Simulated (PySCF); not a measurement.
# C₄H₄CoN₄ (+2): ligand-field states

Aim: compute the ligand-field states of C₄H₄CoN₄ (+2).

Computed with PySCF 2.14.0 and routines of our own; the level stands in each step. Atoms count from 0.

## Step 1: The system as given

13 atoms, charge 2, states of the metal's open shell are computed; geometry from: model geometry, bond lengths from ionic radii.

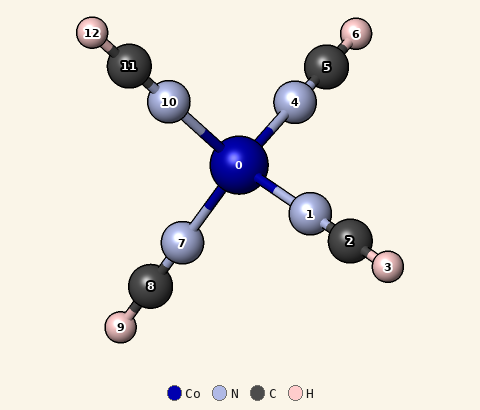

The starting geometry (cobalt blue, nitrogen light blue, carbon dark grey, hydrogen pink); sticks join atoms by distance alone.

## Step 2: Ligand-field states: state-averaged CASSCF

Job settings and geometry (Å):

```
{"job": {"kind": "lf", "basis": {"metal": "x2c-TZVPall", "ligand": "x2c-SVPall"}, "nevpt": true}, "charge": 2, "metal": "Co", "open_shell": "d7"}
Co     0.000000     0.000000     0.000000
N      1.180681     1.180681     1.180682
C      1.844634     1.844634     1.844635
H      2.468172     2.468172     2.468173
N     -1.180681    -1.180681     1.180682
C     -1.844634    -1.844634     1.844635
H     -2.468172    -2.468172     2.468173
N     -1.180681     1.180681    -1.180682
C     -1.844634     1.844634    -1.844635
H     -2.468172     2.468172    -2.468173
N      1.180681    -1.180681    -1.180682
C      1.844634    -1.844634    -1.844635
H      2.468172    -2.468172    -2.468173
```

Method: state-averaged CASSCF of the metal d shell, SC-NEVPT2 on the averaged canonical orbitals, state-interaction spin-orbit coupling.

The run is started by

```bash
$ OMP_NUM_THREADS=1 python lf_run.py task.json out
```

One launch serves the whole session: the jobs run in the order shown.

What it wrote:

```text
basis functions 180, electrons 81, active (7e, 5o)
stage 1: DIIS on the effective Fock matrix, level shift 0.30
cycle   1  E = -1761.9305119751  dE = -1.762e+03  max|g| = 6.361e-01
cycle   2  E = -1761.8562419481  dE =  7.427e-02  max|g| = 9.744e-01
cycle   3  E = -1761.6214264221  dE =  2.348e-01  max|g| = 1.581e+00
cycle   4  E = -1762.5983960739  dE = -9.770e-01  max|g| = 3.445e-01
cycle   5  E = -1762.6881680651  dE = -8.977e-02  max|g| = 1.709e-01
cycle   6  E = -1762.7487373350  dE = -6.057e-02  max|g| = 2.847e-02
cycle   7  E = -1762.7408074813  dE =  7.930e-03  max|g| = 7.661e-02
cycle   8  E = -1762.7301000457  dE =  1.071e-02  max|g| = 1.180e-01
cycle   9  E = -1762.7174881657  dE =  1.261e-02  max|g| = 1.417e-01
cycle  10  E = -1762.6824617943  dE =  3.503e-02  max|g| = 1.759e-01
cycle  11  E = -1762.6941187964  dE = -1.166e-02  max|g| = 1.339e-01
cycle  12  E = -1762.6808627865  dE =  1.326e-02  max|g| = 1.679e-01
cycle  13  E = -1762.6225745618  dE =  5.829e-02  max|g| = 2.514e-01
cycle  14  E = -1762.5140332866  dE =  1.085e-01  max|g| = 3.563e-01
cycle  15  E = -1762.2710292379  dE =  2.430e-01  max|g| = 4.830e-01
stage 2: quasi-Newton rotations from the point of smallest gradient
cycle  17  E = -1762.7525912553  dE = -3.854e-03  max|g| = 8.936e-03
cycle  18  E = -1762.7527823039  dE = -1.910e-04  max|g| = 5.789e-03
cycle  19  E = -1762.7528326064  dE = -5.030e-05  max|g| = 1.870e-03
cycle  20  E = -1762.7528374074  dE = -4.801e-06  max|g| = 2.092e-04
cycle  21  E = -1762.7528375701  dE = -1.627e-07  max|g| = 8.502e-05
cycle  22  E = -1762.7528375840  dE = -1.393e-08  max|g| = 6.374e-05
cycle  23  E = -1762.7528375854  dE = -1.366e-09  max|g| = 2.396e-05
cycle  24  E = -1762.7528375857  dE = -3.831e-10  max|g| = 7.048e-07
converged average energy = -1762.7528375857

 mult deg   label        CASSCF/cm-1   NEVPT2/cm-1
   4   1   4A2                 0.0           0.0
   4   3   4T2              3671.4        4563.4
   4   3   4T1              6409.7        7907.9
   2   2   2E              20367.8       19056.9
   2   3   2T1             20633.7       19411.0
   4   3   4T1             22341.4       20435.3
   2   1   2A1             21492.2       21012.8
   2   3   2T2             22717.6       22278.2
   2   3   2T1             26668.6       24864.1
   2   3   2T2             26938.6       25352.0
   2   2   2E              28437.5       27037.9
   2   3   2T1             29445.1       27795.3
   2   3   2T1             30133.1       29620.2
   2   3   2T2             31591.6       30255.6
   2   2   2E              33445.4       33132.2
   2   1   2A2             45246.4       40719.6
   2   3   2T2             46051.8       41603.6
   2   3   2T1             46893.0       42840.1
   2   2   2E              69967.0       61909.6
   2   3   2T2             70796.3       63153.6

spin-orbit levels / cm-1
      0.00  x4  4A2 0.98
   4385.00  x4  4T2 0.96 4T1 0.04
   4506.63  x2  4T2 0.99
   4752.82  x4  4T2 0.96
   4854.82  x2  4T2 0.99
   7383.55  x2  4T1 0.99
   7822.59  x4  4T1 0.97
   8398.62  x2  4T1 0.99
   8488.80  x4  4T1 0.97 4T2 0.03
  18953.35  x4  2E 0.76 2T1 0.23
  19205.72  x2  2T1 0.92 2A1 0.07
  19731.82  x4  2T1 0.72 2E 0.22 4T1 0.04
  20275.22  x4  4T1 0.99
  20275.43  x2  4T1 1.00
  20592.44  x4  4T1 0.93 2T1 0.04
  20895.63  x2  4T1 0.94 2A1 0.05
  21276.29  x2  2A1 0.87 2T1 0.07 4T1 0.05
  22158.72  x4  2T2 0.98
  22716.91  x2  2T2 1.00
  24741.26  x4  2T1 0.91 2T2 0.06
```

Wall time 15 s (1 thread of Arm Neoverse V2, shared host); peak memory 0.44 GiB.

Key values:

| quantity | value |
| --- | --- |
| spin-orbit constant ζ | 512 cm⁻¹ |

Powder susceptibility:

| T (K) | χT (cm³ K/mol) | μ(eff) |
| --- | --- | --- |
| 2 | 2.416 | 4.40 |
| 5 | 2.418 | 4.40 |
| 10 | 2.420 | 4.40 |
| 20 | 2.424 | 4.40 |
| 30 | 2.428 | 4.41 |
| 50 | 2.436 | 4.41 |
| 75 | 2.446 | 4.42 |
| 100 | 2.457 | 4.43 |
| 150 | 2.478 | 4.45 |
| 200 | 2.498 | 4.47 |
| 250 | 2.519 | 4.49 |
| 300 | 2.540 | 4.51 |

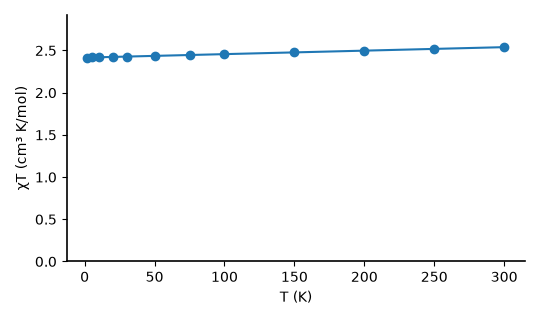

χT against temperature.

The fields below are evaluated on a grid from the run's orbitals.

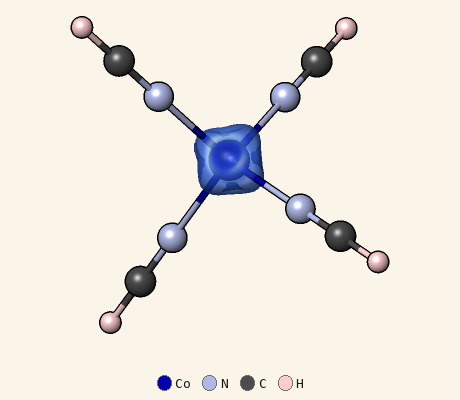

Spin density at ±0.4 e/Å³ (alpha excess blue, beta excess red).

In these pictures sticks join atoms by distance alone, so bonds to metals can be missing or extra.

## Step 3: Ligand-field states: state-averaged CASSCF (angle to the S4 axis at 45°)

Job settings and geometry (Å):

```
{"job": {"kind": "lf", "basis": {"metal": "x2c-TZVPall", "ligand": "x2c-SVPall"}, "nevpt": true, "reuse": true}, "charge": 2, "metal": "Co", "open_shell": "d7"}
Co     0.000000     0.000000     0.000000
N      1.022500     1.022500     1.446033
C      1.597500     1.597500     2.259206
H      2.137500     2.137500     3.022881
N     -1.022500    -1.022500     1.446033
C     -1.597500    -1.597500     2.259206
H     -2.137500    -2.137500     3.022881
N     -1.022500     1.022500    -1.446033
C     -1.597500     1.597500    -2.259206
H     -2.137500     2.137500    -3.022881
N      1.022500    -1.022500    -1.446033
C      1.597500    -1.597500    -2.259206
H      2.137500    -2.137500    -3.022881
```

Method: state-averaged CASSCF of the metal d shell, SC-NEVPT2 on the averaged canonical orbitals, state-interaction spin-orbit coupling.

What it wrote:

```text
basis functions 180, electrons 81, active (7e, 5o)
start from the orbitals of the previous structure
stage 1: DIIS on the effective Fock matrix, level shift 0.30
cycle   1  E = -1754.5354490650  dE = -1.755e+03  max|g| = 3.017e+00
cycle   2  E = -1761.8768911804  dE = -7.341e+00  max|g| = 8.591e-01
cycle   3  E = -1762.5869749855  dE = -7.101e-01  max|g| = 2.683e-01
cycle   4  E = -1762.6382733056  dE = -5.130e-02  max|g| = 2.084e-01
cycle   5  E = -1762.7222608780  dE = -8.399e-02  max|g| = 8.969e-02
cycle   6  E = -1762.7272395326  dE = -4.979e-03  max|g| = 5.433e-02
cycle   7  E = -1762.7413935048  dE = -1.415e-02  max|g| = 2.930e-02
cycle   8  E = -1762.7403114597  dE =  1.082e-03  max|g| = 4.104e-02
cycle   9  E = -1762.7370057169  dE =  3.306e-03  max|g| = 4.908e-02
cycle  10  E = -1762.7338672172  dE =  3.138e-03  max|g| = 5.852e-02
cycle  11  E = -1762.7281345397  dE =  5.733e-03  max|g| = 7.238e-02
cycle  12  E = -1762.7113586155  dE =  1.678e-02  max|g| = 1.181e-01
cycle  13  E = -1762.6608390270  dE =  5.052e-02  max|g| = 2.147e-01
cycle  14  E = -1762.5284901633  dE =  1.323e-01  max|g| = 3.613e-01
cycle  15  E = -1762.1779049606  dE =  3.506e-01  max|g| = 5.077e-01
stage 2: quasi-Newton rotations from the point of smallest gradient
cycle  17  E = -1762.7444669868  dE = -3.073e-03  max|g| = 2.514e-02
cycle  18  E = -1762.7448116160  dE = -3.446e-04  max|g| = 1.347e-02
cycle  19  E = -1762.7449348352  dE = -1.232e-04  max|g| = 1.478e-03
cycle  20  E = -1762.7449508669  dE = -1.603e-05  max|g| = 1.058e-03
cycle  21  E = -1762.7449542317  dE = -3.365e-06  max|g| = 6.376e-04
cycle  22  E = -1762.7449549079  dE = -6.763e-07  max|g| = 3.379e-04
cycle  23  E = -1762.7449551707  dE = -2.628e-07  max|g| = 9.584e-05
cycle  24  E = -1762.7449552089  dE = -3.816e-08  max|g| = 2.305e-05
cycle  25  E = -1762.7449552107  dE = -1.793e-09  max|g| = 4.723e-06
converged average energy = -1762.7449552107

 mult deg   label        CASSCF/cm-1   NEVPT2/cm-1
   4   1   4B1                 0.0           0.0
   4   1   4B2              1887.7        2319.2
   4   2   4E               4231.9        5357.7
   4   2   4E               5637.1        7073.2
   4   1   4A2              6626.5        7911.8
   2   2   2E              19860.7       18158.8
   2   1   2A1             19980.2       18677.0
   2   1   2A2             20344.7       19116.7
   2   1   2B1             20464.2       19183.0
   4   1   4A2             21074.8       19349.7
   2   1   2A1             20751.0       19905.1
   2   1   2B2             21654.0       20834.1
   4   2   4E              22880.9       21042.8
   2   2   2E              22947.4       22773.8
   2   1   2A2             24998.5       23096.9
   2   1   2B2             25911.5       24027.1
   2   2   2E              25844.9       24425.1
   2   1   2B1             26539.1       24751.4
   2   1   2A2             28866.4       26147.4
   2   2   2E              28485.0       26706.1
   2   2   2E              29332.6       27982.2
   2   2   2E              29107.4       28660.0
   2   1   2A1             30479.2       29676.6
   2   2   2E              31339.5       29714.8
   2   1   2B2             31544.7       30650.0
   2   1   2A2             31590.6       31901.2
   2   1   2B1             32553.6       32205.2
   2   1   2A1             33302.9       32917.3
   2   1   2B1             45014.7       40458.9
   2   1   2B2             45327.3       40682.6
   2   2   2E              45989.9       41745.9
   2   2   2E              46954.2       42833.8
   2   1   2A2             46975.4       43232.9
   2   1   2A1             68244.9       59967.8
   2   2   2E              69697.9       61916.2
   2   1   2B1             71778.0       64179.5
   2   1   2B2             72488.7       65233.1

spin-orbit levels / cm-1
      0.00  x2  4B1 0.95 4B2 0.04
     50.02  x2  4B1 0.98
   2378.33  x2  4B2 0.98
   2519.28  x2  4B2 0.95 4B1 0.04
   5022.97  x2  4E 0.93 4E 0.05
   5362.45  x2  4E 0.97
   5556.89  x2  4E 0.95
   5686.89  x2  4E 0.92 4E 0.07
   6835.10  x2  4E 0.79 4A2 0.18
   7168.11  x2  4E 0.96 4E 0.04
   7213.29  x2  4E 0.85 4A2 0.12
   7585.49  x2  4E 0.92 4E 0.07
   8215.88  x2  4A2 0.86 4E 0.13
   8412.37  x2  4A2 0.79 4E 0.18 4E 0.04
  17923.15  x2  2E 0.83 2A1 0.14
  18392.20  x2  2E 0.91 2B1 0.05
  18795.37  x2  2A1 0.55 2A2 0.31 2E 0.08
  19257.18  x2  2A2 0.52 2A1 0.29 2A1 0.08
  19300.12  x2  2B1 0.71 4A2 0.25
  19427.45  x2  4A2 0.94
  19464.21  x2  4A2 0.71 2B1 0.22 2E 0.05
  20270.59  x2  2A1 0.83 2A2 0.14
  20846.57  x2  4E 0.51 2B2 0.47
  20997.98  x2  2B2 0.51 4E 0.48
  21049.01  x2  4E 0.97
  21141.25  x2  4E 0.94
  21389.75  x2  4E 0.95
  22647.82  x2  2E 0.99
  23145.16  x2  2E 0.97
  23248.23  x2  2A2 0.88 2E 0.07 4E 0.04
```

Wall time 13 s (1 thread of Arm Neoverse V2, shared host); peak memory 0.47 GiB.

From this job:

| quantity | value |
| --- | --- |
| spin-orbit constant ζ | 512 cm⁻¹ |

Powder susceptibility:

| T (K) | χT (cm³ K/mol) | μ(eff) |
| --- | --- | --- |
| 2 | 1.831 | 3.83 |
| 20 | 2.263 | 4.25 |
| 100 | 2.594 | 4.55 |
| 300 | 2.687 | 4.64 |

## Step 4: Ligand-field states: state-averaged CASSCF (angle to the S4 axis at 50°)

Job settings and geometry (Å):

```
{"job": {"kind": "lf", "basis": {"metal": "x2c-TZVPall", "ligand": "x2c-SVPall"}, "nevpt": true, "reuse": true}, "charge": 2, "metal": "Co", "open_shell": "d7"}
Co     0.000000     0.000000     0.000000
N      1.107726     1.107726     1.314501
C      1.730652     1.730652     2.053706
H      2.315662     2.315662     2.747917
N     -1.107726    -1.107726     1.314501
C     -1.730652    -1.730652     2.053706
H     -2.315662    -2.315662     2.747917
N     -1.107726     1.107726    -1.314501
C     -1.730652     1.730652    -2.053706
H     -2.315662     2.315662    -2.747917
N      1.107726    -1.107726    -1.314501
C      1.730652    -1.730652    -2.053706
H      2.315662    -2.315662    -2.747917
```

Method: state-averaged CASSCF of the metal d shell, SC-NEVPT2 on the averaged canonical orbitals, state-interaction spin-orbit coupling.

What it wrote:

```text
basis functions 180, electrons 81, active (7e, 5o)
start from the orbitals of the previous structure
stage 1: DIIS on the effective Fock matrix, level shift 0.30
cycle   1  E = -1759.3000984822  dE = -1.759e+03  max|g| = 2.266e+00
cycle   2  E = -1762.3793365456  dE = -3.079e+00  max|g| = 5.981e-01
cycle   3  E = -1762.6758879039  dE = -2.966e-01  max|g| = 2.131e-01
cycle   4  E = -1762.6775624903  dE = -1.675e-03  max|g| = 2.088e-01
cycle   5  E = -1762.7241014633  dE = -4.654e-02  max|g| = 1.469e-01
cycle   6  E = -1762.7464567840  dE = -2.236e-02  max|g| = 5.189e-02
cycle   7  E = -1762.7482342754  dE = -1.777e-03  max|g| = 2.920e-02
cycle   8  E = -1762.7480269453  dE =  2.073e-04  max|g| = 3.972e-02
cycle   9  E = -1762.7490207626  dE = -9.938e-04  max|g| = 2.716e-02
cycle  10  E = -1762.7486728700  dE =  3.479e-04  max|g| = 4.674e-02
cycle  11  E = -1762.7463139414  dE =  2.359e-03  max|g| = 7.865e-02
cycle  12  E = -1762.7417840022  dE =  4.530e-03  max|g| = 1.091e-01
cycle  13  E = -1762.7304739680  dE =  1.131e-02  max|g| = 1.533e-01
cycle  14  E = -1762.7123059771  dE =  1.817e-02  max|g| = 1.942e-01
cycle  15  E = -1762.6661112496  dE =  4.619e-02  max|g| = 2.704e-01
stage 2: quasi-Newton rotations from the point of smallest gradient
cycle  17  E = -1762.7511855852  dE = -2.165e-03  max|g| = 1.087e-02
cycle  18  E = -1762.7512345582  dE = -4.897e-05  max|g| = 1.053e-02
cycle  19  E = -1762.7512800212  dE = -4.546e-05  max|g| = 4.309e-04
cycle  20  E = -1762.7512807114  dE = -6.902e-07  max|g| = 2.617e-04
cycle  21  E = -1762.7512809310  dE = -2.196e-07  max|g| = 1.930e-04
cycle  22  E = -1762.7512809643  dE = -3.335e-08  max|g| = 7.889e-05
cycle  23  E = -1762.7512809768  dE = -1.252e-08  max|g| = 2.250e-05
cycle  24  E = -1762.7512809795  dE = -2.700e-09  max|g| = 9.639e-06
converged average energy = -1762.7512809795

 mult deg   label        CASSCF/cm-1   NEVPT2/cm-1
   4   1   4B1                 0.0           0.0
   4   1   4B2              2720.9        3365.1
   4   2   4E               4074.0        5088.7
   4   2   4E               6090.3        7569.6
   4   1   4A2              6718.3        8161.3
   2   1   2A1             20206.9       18889.7
   2   2   2E              20404.7       19017.2
   2   1   2B1             20457.1       19156.7
   2   1   2A2             20516.3       19291.5
   4   1   4A2             21675.4       19809.1
   2   1   2A1             21243.3       20631.7
   4   2   4E              22664.8       20781.0
   2   1   2B2             22215.2       21573.7
   2   2   2E              22914.5       22608.9
   2   1   2A2             25861.0       24007.9
   2   1   2B2             26468.9       24730.2
   2   2   2E              26364.9       24755.3
   2   1   2B1             27493.7       25902.7
   2   2   2E              27765.8       26165.4
   2   1   2A2             29271.3       26955.9
   2   2   2E              29369.6       28341.7
   2   1   2A1             29486.8       28366.9
   2   2   2E              29727.1       28640.7
   2   2   2E              31469.3       29987.2
   2   1   2B2             31727.9       30643.5
   2   1   2A2             30953.5       30996.3
   2   1   2B1             33179.9       32873.6
   2   1   2A1             33467.1       33115.8
   2   1   2B1             45192.7       40660.2
   2   1   2B2             45699.5       41130.2
   2   2   2E              46125.3       41777.7
   2   2   2E              46909.8       42801.8
   2   1   2A2             46967.0       43053.7
   2   1   2A1             69105.9       60921.4
   2   2   2E              70286.6       62560.3
   2   1   2B1             70878.2       63014.3
   2   1   2B2             71712.8       64257.5

spin-orbit levels / cm-1
      0.00  x2  4B1 0.97
     20.86  x2  4B1 0.98
   3371.12  x2  4B2 0.97
   3495.87  x2  4B2 0.96
   4859.07  x2  4E 0.95 4E 0.03
   5112.76  x2  4E 0.97
   5238.74  x2  4E 0.96
   5332.27  x2  4E 0.96
   7220.27  x2  4E 0.80 4A2 0.18
   7553.28  x2  4E 0.95
   7692.90  x2  4E 0.79 4A2 0.18
   8118.01  x2  4E 0.95 4E 0.03
   8461.17  x2  4A2 0.79 4E 0.20
   8628.00  x2  4A2 0.77 4E 0.19 4E 0.03
  18650.91  x2  2E 0.49 2A1 0.47
  18969.84  x2  2E 0.49 2B1 0.48
  19003.53  x2  2A2 0.38 2E 0.32 2A1 0.24
  19476.00  x2  2B1 0.47 2E 0.40 4A2 0.11
  19554.80  x2  2A2 0.53 2A1 0.28 2E 0.15
  19828.42  x2  4A2 0.93 4E 0.06
  19872.31  x2  4A2 0.84 2E 0.08 2B1 0.03
  20628.93  x2  4E 0.99
  20778.71  x2  4E 0.95
  20881.05  x2  2A1 0.55 4E 0.37 2A2 0.05
  20901.26  x2  4E 0.65 2A1 0.29
  21153.70  x2  4E 0.86 2A1 0.07 4A2 0.05
  21614.35  x2  2B2 0.95
  22481.49  x2  2E 0.98
  22949.30  x2  2E 0.96 2B2 0.03
  24058.66  x2  2A2 0.83 2E 0.13
```

Wall time 12 s (1 thread of Arm Neoverse V2, shared host); peak memory 0.45 GiB.

In short:

| quantity | value |
| --- | --- |
| spin-orbit constant ζ | 512 cm⁻¹ |

Powder susceptibility:

| T (K) | χT (cm³ K/mol) | μ(eff) |
| --- | --- | --- |
| 2 | 1.700 | 3.69 |
| 20 | 2.352 | 4.34 |
| 100 | 2.487 | 4.46 |
| 300 | 2.573 | 4.54 |

(Part 1 of 3 ends here.)
